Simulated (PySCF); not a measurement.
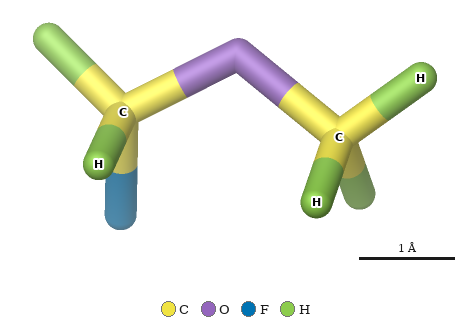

The structure as given in the input (stick view, seen at a tilt). Bond lengths as drawn: C–F 1.44 Å, C–H 1.07 to 1.14 Å and C–O 1.38 to 1.41 Å.

Spin–spin coupling calculation of C2H5FO

- system: C2H5FO (methoxymethyl fluoride), SMILES COCF
- method: B3LYP/pcseg-1 F:pcJ-1 H:pcJ-1 indirect spin-spin coupling, non-relativistic, gas phase (PySCF 2.14.0)

The geometry comes from this level: GFN2-xTB, MD frame at 3225 fs, 500 K.

Input:
```
{"job": {"kind": "j", "xc": "B3LYP", "basis": {"default": "pcseg-1", "F": "pcJ-1", "H": "pcJ-1"}, "nuclei": ["F", "H"]}, "charge": 0, "multiplicity": 1}
C      1.972305    -1.214629     0.968005
O      1.043762    -0.264019     0.489351
C     -0.270869    -0.512079     0.846106
F     -0.745872    -1.831302     0.501147
H      1.828239    -1.443382     2.007940
H      1.824439    -2.158714     0.427799
H      2.976250    -0.818107     0.763806
H     -0.937360     0.287539     0.389485
H     -0.356119    -0.545762     1.959052
```

The first line tells a small driver script what to run in PySCF; the rest is the geometry in Å.

Command:
```bash
OMP_NUM_THREADS=1 python <driver script> task.json out
```

The program's output:
```
coarse grid: 7448 points
cycle   1  E = -254.1214283210  dE =  2.570e-01  |g| = 6.882e-01  |ddm| = 2.338e+00
cycle   2  E = -254.0060609062  dE =  1.154e-01  |g| = 1.100e+00  |ddm| = 1.077e+00
cycle   3  E = -254.2022365424  dE = -1.962e-01  |g| = 3.862e-02  |ddm| = 6.622e-01
cycle   4  E = -254.2024949304  dE = -2.584e-04  |g| = 1.472e-02  |ddm| = 3.603e-02
cycle   5  E = -254.2025439476  dE = -4.902e-05  |g| = 5.132e-03  |ddm| = 1.515e-02
cycle   6  E = -254.2025499856  dE = -6.038e-06  |g| = 6.392e-04  |ddm| = 4.085e-03
final grid: 72088 points
cycle   7  E = -254.2464977011  dE = -5.051e-05  |g| = 6.406e-03  |ddm| = 1.221e-02
cycle   8  E = -254.2464904293  dE =  7.272e-06  |g| = 9.322e-03  |ddm| = 8.958e-03
cycle   9  E = -254.2465056373  dE = -1.521e-05  |g| = 7.872e-04  |ddm| = 5.000e-03
cycle  10  E = -254.2465057430  dE = -1.057e-07  |g| = 2.320e-04  |ddm| = 6.561e-04
cycle  11  E = -254.2465057526  dE = -9.620e-09  |g| = 5.910e-05  |ddm| = 1.634e-04
cycle  12  E = -254.2465057532  dE = -5.845e-10  |g| = 2.577e-05  |ddm| = 6.076e-05
```

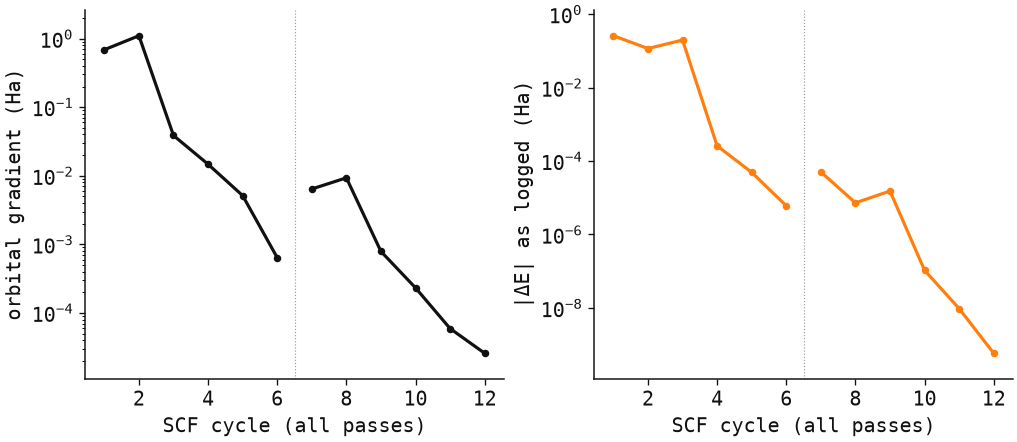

Convergence of the self-consistent field: orbital gradient and size of the energy change against the SCF cycle. The dotted line marks the change from a coarse to the final integration grid. The first 6 cycles use a coarse grid, the final grid takes over at cycle 7, and the field converges after 12 cycles in all.

```
converged SCF energy = -254.2465057532

Indirect spin-spin couplings (Hz)
  i      j    bonds     total        FC       PSO       DSO        SD
  3 F    4 H    4      5.180     4.204     1.608    -0.232    -0.400
  3 F    5 H    4      3.306     2.612     0.157     0.831    -0.293
  3 F    6 H    4     -0.170     0.175     1.527    -1.623    -0.250
  3 F    7 H    2     48.964    49.459     4.219    -1.235    -3.480
  3 F    8 H    2     72.434    75.629     2.127    -0.681    -4.641
  4 H    5 H    2    -14.177   -13.730     1.755    -2.202         -
  4 H    6 H    2     -9.719    -8.930     2.147    -2.936         -
  4 H    7 H    4     -1.447    -0.727     1.276    -1.996         -
  4 H    8 H    4      0.929     0.431    -1.222     1.720         -
  5 H    6 H    2    -11.791   -11.150     1.977    -2.618         -
  5 H    7 H    4     -1.494    -0.799     1.322    -2.018         -
  5 H    8 H    4      0.258     0.676     0.742    -1.159         -
  6 H    8 H    4     -0.942    -0.310     1.118    -1.750         -
  7 H    8 H    2     -2.415    -1.802     1.525    -2.138         -
```

Key numbers:

- outcome: converged
- total energy: −254.246506 hartree
- HOMO: −7.98 eV
- LUMO: 1.22 eV
- dipole moment: 1.56 D
- hardware: 1 CPU thread, shared host
- wall time: 4.9 s
- peak memory: 0.48 GiB

Hardware: one thread of Arm Neoverse V1. The machine was shared with other jobs.
